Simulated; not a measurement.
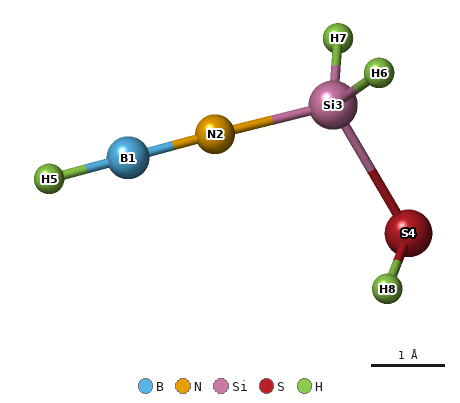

BSiNH$_{4}$S, before the relaxation. A ball-and-stick model, seen at a tilt.

Theory: RKS PBE0-D4/def2-TZVP.

Input
```yaml
crystal:
  periodic: [false, false, false]
  atoms:
    - {symbol: B, position_ang: [-0.192040, 1.480500, -1.506400]}
    - {symbol: N, position_ang: [0.128670, 0.759630, -0.530140]}
    - {symbol: Si, position_ang: [0.573740, -0.278170, 0.751290]}
    - {symbol: S, position_ang: [-0.461870, -2.158970, 0.536630]}
    - {symbol: H, position_ang: [-0.485430, 2.141480, -2.387950]}
    - {symbol: H, position_ang: [0.142260, 0.336030, 2.000260]}
    - {symbol: H, position_ang: [1.978960, -0.630510, 0.656560]}
    - {symbol: H, position_ang: [-1.684280, -1.649990, 0.479740]}
basis:
  gaussian: {orbitals: def2-TZVP}
hamiltonian: {xc: pbe0, dispersion: d4}
relax: {f_tol: 0.005, max_steps: 200}
```

Command:
```bash
dft run in.yaml --threads 2 --pin off --events-out ev --progress --plain --max-ram 4352MiB
```

Q: Where does the relaxation end?

A: The atom that moves furthest after the best rigid fit is H8 (0.25 Å). By element the largest moves are H 0.25 Å, Si 0.10 Å, S 0.08 Å, B 0.06 Å, N 0.05 Å. Near-neighbour distances that change, for instance: B1–H5 1.140 → 1.172 Å, Si3–H7 1.452 → 1.482 Å, Si3–H6 1.457 → 1.482 Å, Si3–S4 2.158 → 2.135 Å. Bond angles that change, for instance: H6–Si3–H7 116.4° → 110.8°, N2–Si3–S4 109.3° → 113.0°. The energy falls by 0.076 eV in 7 geometry steps. The largest force component goes from 1.2 to 0.0047 eV/Å.

Final geometry:

```xyz
8

B    -0.1563    1.5245   -1.5297
N     0.1341    0.7681   -0.5810
Si    0.5068   -0.3012    0.6860
S    -0.4369   -2.2043    0.4742
H    -0.4283    2.2385   -2.4181
H     0.0990    0.3230    1.9670
H     1.9550   -0.6141    0.6895
H    -1.6733   -1.7347    0.7120
```

After the run, drawn alike:

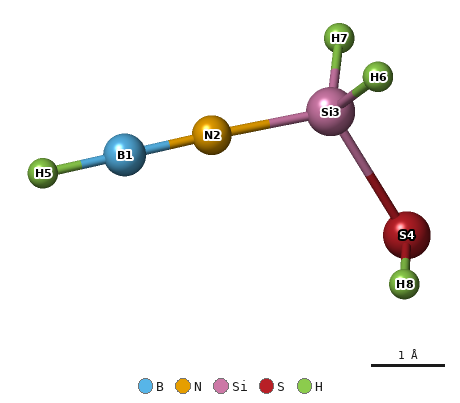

Timing: the PBE0-D4/def2-TZVP relaxation behind this (8 atoms in its input) took 54 s of wall time on 2 threads of Intel Xeon Platinum 8259CL. The host was shared with other jobs. The program was a development build.
